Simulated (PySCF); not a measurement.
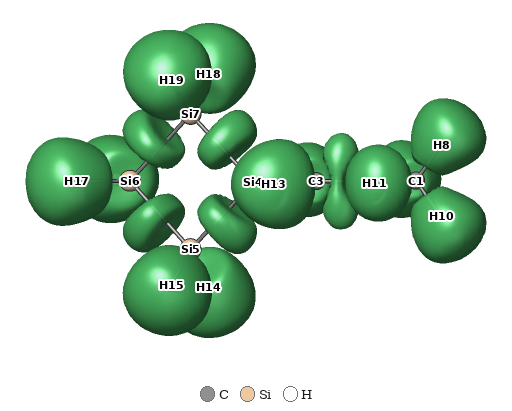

The picture shows: C$_{3}$H$_{12}$Si$_{4}$ (SMILES C/C=C/[SiH]1[SiH2][SiH2][SiH2]1). Isosurface of the ELF at 0.75 (green), seen across its widest extent. Only the valence region is drawn (cores and ρ < 0.01 e/Å³ removed).

Geometry: GFN2-xTB.

Theory: PBE0/pcSseg-1, SCF density, gas phase, non-relativistic in PySCF 2.14.0.

The calculation's input:

```
{"job": {"kind": "nmr", "xc": "PBE0", "basis": "pcSseg-1"}, "charge": 0, "multiplicity": 1}
C      3.728005    -0.319701    -0.229310
C      2.460361     0.164120     0.392540
C      1.238699    -0.092755    -0.056641
Si    -0.365262     0.507412     0.710442
Si    -1.940245    -1.229322     1.039365
Si    -3.336074    -0.261680    -0.590356
Si    -1.819661     1.517832    -0.861980
H      4.354929     0.526203    -0.512803
H      3.526809    -0.921070    -1.113471
H      4.292500    -0.920006     0.484677
H      2.587646     0.772705     1.279666
H      1.146112    -0.705455    -0.947390
H      0.036417     1.301613     1.887398
H     -1.486819    -2.604597     0.788142
H     -2.519045    -1.323404     2.386636
H     -3.586738    -1.079801    -1.785142
H     -4.693775     0.096213    -0.158940
H     -1.299297     1.734896    -2.219353
H     -2.334366     2.846048    -0.500943
```

Run with:

```sh
OMP_NUM_THREADS=1 python probes_run.py task.json out
```

**What do the ELF domains correspond to?**

The surface consists of two regions between bonded C–C atoms (shared pairs), one region between bonded C–Si atoms (shared pairs), four regions between bonded Si–Si atoms (shared pairs) and twelve regions around hydrogen nuclei.

Values along some short contacts:
C–C (1.33 Å): the ELF peaks at about 0.95 between the atoms; a multiple bond. C–Si (1.88 Å): the ELF peaks at about 0.95 between the atoms; a shared electron pair.

The PBE0/pcSseg-1 NMR shielding run behind this (19 atoms in its input) needed 59 s on one thread of Arm Neoverse V1, with a peak memory of 0.92 GiB. The host was shared with other jobs, which can slow a run.
